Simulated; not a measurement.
# Calculations on ZrPNH₅F₃

### Relaxation

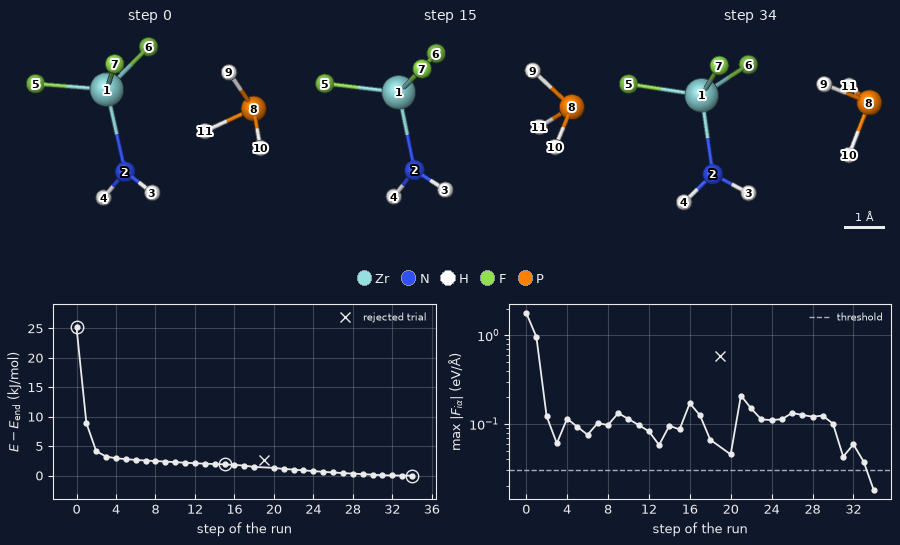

Frames of a relaxation of ZrPNH₅F₃, marked on the history of the run. The picture is a ball-and-stick view, seen from a free direction.

The run was meant to prepare an end point of a later path (reaction) calculation, from a guessed geometry; whether the relaxed structure still is that end point isn't judged here.

Method: RKS B3LYP/def2-SVP.

Input file:
```yaml
crystal:
  periodic: [false, false, false]
  atoms:
    - { symbol: Zr, position_ang: [0.17455, -0.09062, 0.105833] }
    - { symbol: "N", position_ang: [0.21093, -0.041391, 2.250521] }
    - { symbol: H, position_ang: [-0.444427, -0.471343, 2.900618] }
    - { symbol: H, position_ang: [0.997375, 0.33024, 2.785735] }
    - { symbol: F, position_ang: [1.991577, 0.140453, -0.424332] }
    - { symbol: F, position_ang: [-0.810765, 1.370117, -0.648922] }
    - { symbol: F, position_ang: [-0.547582, -1.730308, -0.559671] }
    - { symbol: P, position_ang: [-3.346776, 0.263926, 1.419863] }
    - { symbol: H, position_ang: [-3.145744, -0.657203, 0.340052] }
    - { symbol: H, position_ang: [-3.517839, -0.786315, 2.381308] }
    - { symbol: H, position_ang: [-1.953599, 0.393743, 1.710895] }
basis:
  gaussian: { orbitals: def2-SVP }
hamiltonian:
  xc: b3lyp
relax:
  f_tol: 0.03
  max_steps: 50
```

Command:
```bash
dft run input.yaml --threads 4 --pin off --max-ram 5120MiB --backend cpu --events-out ev --progress --plain --runs-dir out
```

### Describe the path.

H11 moves most after the best rigid fit: 1.61 Å. By element the largest moves are H 1.61 Å, P 0.76 Å, F 0.52 Å, N 0.32 Å, Zr 0.24 Å. Among the contacts that change: Zr1–H11 2.709 → 3.748 Å, Zr1–N2 2.146 → 2.026 Å, Zr1–F7 1.911 → 1.922 Å, Zr1–F5 1.907 → 1.912 Å. Bond angles that change, for instance: F5–Zr1–F6 106.7° → 113.9°, N2–Zr1–F6 112.6° → 109.0°, Zr1–N2–H4 123.0° → 125.9°. Among other motions, groups turn about Zr1–N2 by about 35°. The energy falls by 25.2 kJ/mol in 33 accepted moves (34 points after the start). The largest force component goes from 1.8 to 0.018 eV/Å. The line search rejected the trial step at point 19 of the run, counted from 0. The run took 76 s on 4 threads of Intel(R) Xeon(R) Platinum 8488C (Sapphire Rapids), on a shared host, peak memory 0.36 GiB. From step 0 to 15: H11 moves most (0.90 Å), energy −23.3 kJ/mol. From step 15 to 34: H11 moves most (1.02 Å), energy −1.91 kJ/mol.

```json
{"step": "0", "E − E(0), kJ/mol": "0.00", "largest force component, eV/Å": "1.8065", "note": ""}
{"step": "1", "E − E(0), kJ/mol": "-16.24", "largest force component, eV/Å": "0.9616", "note": ""}
{"step": "2", "E − E(0), kJ/mol": "-21.03", "largest force component, eV/Å": "0.1226", "note": ""}
{"step": "3", "E − E(0), kJ/mol": "-21.92", "largest force component, eV/Å": "0.0606", "note": ""}
{"step": "4", "E − E(0), kJ/mol": "-22.22", "largest force component, eV/Å": "0.1151", "note": ""}
{"step": "5", "E − E(0), kJ/mol": "-22.35", "largest force component, eV/Å": "0.0933", "note": ""}
{"step": "6", "E − E(0), kJ/mol": "-22.50", "largest force component, eV/Å": "0.0759", "note": ""}
{"step": "7", "E − E(0), kJ/mol": "-22.60", "largest force component, eV/Å": "0.1023", "note": ""}
{"step": "8", "E − E(0), kJ/mol": "-22.69", "largest force component, eV/Å": "0.0976", "note": ""}
{"step": "9", "E − E(0), kJ/mol": "-22.78", "largest force component, eV/Å": "0.1329", "note": ""}
{"step": "10", "E − E(0), kJ/mol": "-22.87", "largest force component, eV/Å": "0.1143", "note": ""}
{"step": "11", "E − E(0), kJ/mol": "-22.98", "largest force component, eV/Å": "0.0976", "note": ""}
{"step": "13", "E − E(0), kJ/mol": "-23.14", "largest force component, eV/Å": "0.0581", "note": ""}
{"step": "14", "E − E(0), kJ/mol": "-23.19", "largest force component, eV/Å": "0.0958", "note": ""}
{"step": "15", "E − E(0), kJ/mol": "-23.25", "largest force component, eV/Å": "0.0871", "note": ""}
{"step": "16", "E − E(0), kJ/mol": "-23.34", "largest force component, eV/Å": "0.1718", "note": ""}
{"step": "18", "E − E(0), kJ/mol": "-23.69", "largest force component, eV/Å": "0.0667", "note": ""}
{"step": "19", "E − E(0), kJ/mol": "-22.58", "largest force component, eV/Å": "0.5814", "note": "rejected"}
{"step": "20", "E − E(0), kJ/mol": "-23.85", "largest force component, eV/Å": "0.0455", "note": ""}
{"step": "21", "E − E(0), kJ/mol": "-24.03", "largest force component, eV/Å": "0.2099", "note": ""}
{"step": "23", "E − E(0), kJ/mol": "-24.28", "largest force component, eV/Å": "0.1129", "note": ""}
{"step": "24", "E − E(0), kJ/mol": "-24.39", "largest force component, eV/Å": "0.1111", "note": ""}
{"step": "25", "E − E(0), kJ/mol": "-24.51", "largest force component, eV/Å": "0.1135", "note": ""}
{"step": "26", "E − E(0), kJ/mol": "-24.63", "largest force component, eV/Å": "0.1334", "note": ""}
{"step": "28", "E − E(0), kJ/mol": "-24.82", "largest force component, eV/Å": "0.1211", "note": ""}
{"step": "29", "E − E(0), kJ/mol": "-24.91", "largest force component, eV/Å": "0.1246", "note": ""}
{"step": "30", "E − E(0), kJ/mol": "-25.00", "largest force component, eV/Å": "0.1010", "note": ""}
{"step": "31", "E − E(0), kJ/mol": "-25.10", "largest force component, eV/Å": "0.0429", "note": ""}
{"step": "33", "E − E(0), kJ/mol": "-25.15", "largest force component, eV/Å": "0.0377", "note": ""}
{"step": "34", "E − E(0), kJ/mol": "-25.16", "largest force component, eV/Å": "0.0179", "note": ""}
```

### Relaxation

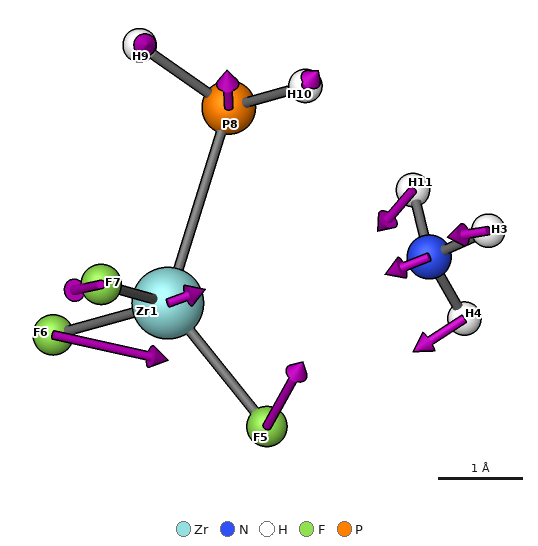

A relaxation of ZrPNH5F3. The starting structure is drawn; purple arrows show the displacements, at their true length. The two geometries are superimposed by the best rigid fit.

A ball-and-stick model, seen at a tilt.

The run was meant to prepare an end point of a later path (reaction) calculation, from a guessed geometry; whether the relaxed structure still is that end point isn't judged here.

Computed with RKS B3LYP/def2-SVP.

The input:
```yaml
crystal:
  periodic: [false, false, false]
  atoms:
    - { symbol: Zr, position_ang: [-0.543609, -0.140161, -0.466316] }
    - { symbol: "N", position_ang: [-0.177663, 0.152382, 2.899222] }
    - { symbol: H, position_ang: [-0.205772, -0.699979, 3.465019] }
    - { symbol: H, position_ang: [0.614868, 0.707357, 3.231888] }
    - { symbol: F, position_ang: [1.24497, -0.325569, 0.177257] }
    - { symbol: F, position_ang: [-0.70456, 1.439731, -1.509446] }
    - { symbol: F, position_ang: [-0.878643, -1.629924, -1.601696] }
    - { symbol: P, position_ang: [-2.605103, 0.083115, 1.083567] }
    - { symbol: H, position_ang: [-3.604625, -0.347294, 0.147992] }
    - { symbol: H, position_ang: [-2.483446, -1.195813, 1.719706] }
    - { symbol: H, position_ang: [-1.048718, 0.677456, 3.114707] }
basis:
  gaussian: { orbitals: def2-SVP }
hamiltonian:
  xc: b3lyp
relax:
  f_tol: 0.03
  max_steps: 50
```

Command:
```bash
dft run input.yaml --threads 4 --pin off --max-ram 5120MiB --backend cpu --events-out ev --progress --plain --runs-dir out
```

Q: What happened in the run?

A: The energy falls by 20.6 kcal/mol in 16 accepted moves (18 points after the start). The largest force component goes from 0.7 to 0.027 eV/Å. The line search rejected the trial steps at points 4, 16 of the run, counted from 0. F6 moves most after the best rigid fit: 1.54 Å. Largest moves by element: F 1.54 Å, H 0.86 Å, P 0.63 Å, N 0.62 Å, Zr 0.52 Å. Among the contacts that change: Zr1–H4 3.967 → 2.969 Å, Zr1–H3 3.985 → 3.031 Å, Zr1–N2 3.398 → 2.461 Å, Zr1–H11 3.708 → 3.005 Å. New bonds form, among them: Zr1–N2 (3.40 → 2.46 Å). Bond angles that change, for instance: F6–Zr1–P8 100.9° → 113.6°, F5–Zr1–F6 110.2° → 120.3°, F7–Zr1–P8 106.5° → 97.9°. Among other motions, groups turn about Zr1–P8 by about 55°. The run took 43 s on 4 threads of Intel(R) Xeon(R) Platinum 8488C (Sapphire Rapids), with other jobs on the host, peak memory 0.36 GiB.

Limits of the set-up: the start holds two separate molecules, 2.6 Å apart at their closest, whose relative position is a soft coordinate and is computed without a dispersion correction.

### Path

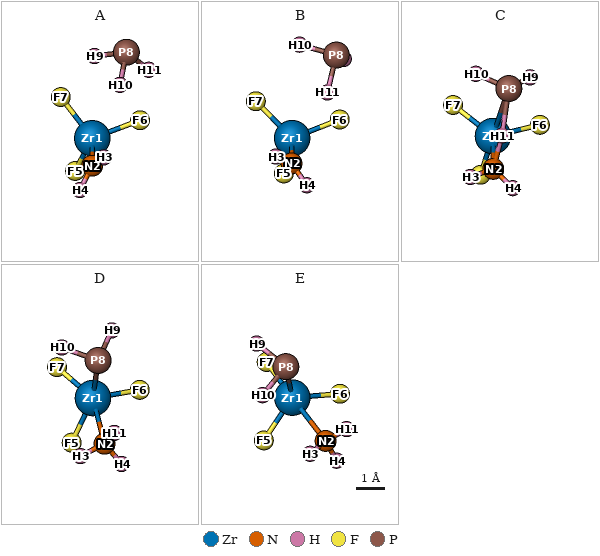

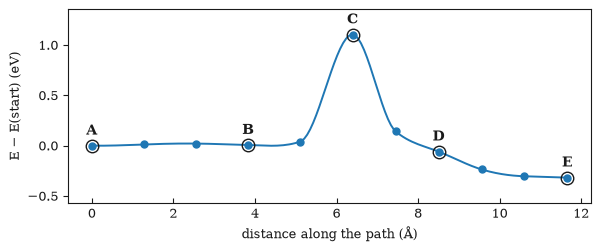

NEB run on ZrPNH$_{5}$F$_{3}$, made up at the start of ZrNH2F3 and PH3. Images are numbered from 0 (start) to 10 (end). Frames A to E are images 0, 3, 5, 7, 10. The picture is a ball-and-stick view, seen from a free direction.

Level of theory: RKS B3LYP/def2-SVP. Settings: 9 movable images; climbing image; force threshold 0.05 eV/Å; iteration limit 60; starting path through a guess of the saddle point.

> Describe the mechanism and the energy profile.

The path has more than one stage, and so few images may leave a stage unresolved. Breaking: P8–H11 (1.43 → 1.77 at the top → 3.26 Å). Forming: N2–H11 (4.12 → 1.35 at the top → 1.02 Å), Zr1–P8 (4.41 → 3.08 at the top → 2.66 Å). Forward barrier 1.10 eV, backward barrier 1.42 eV, with image 5 at the top; the reaction energy is −0.32 eV. The band converged in 28 iterations. The largest component of the band force went from 9 to 0.039 eV/Å. The climbing image converged on the top of the path. Its vibrational analysis gives one imaginary mode (1297i cm⁻¹), as a transition state must have.

Limits of the set-up: the start holds two separate molecules, 2.7 Å apart at their closest, whose relative position is a soft coordinate and is computed without a dispersion correction.
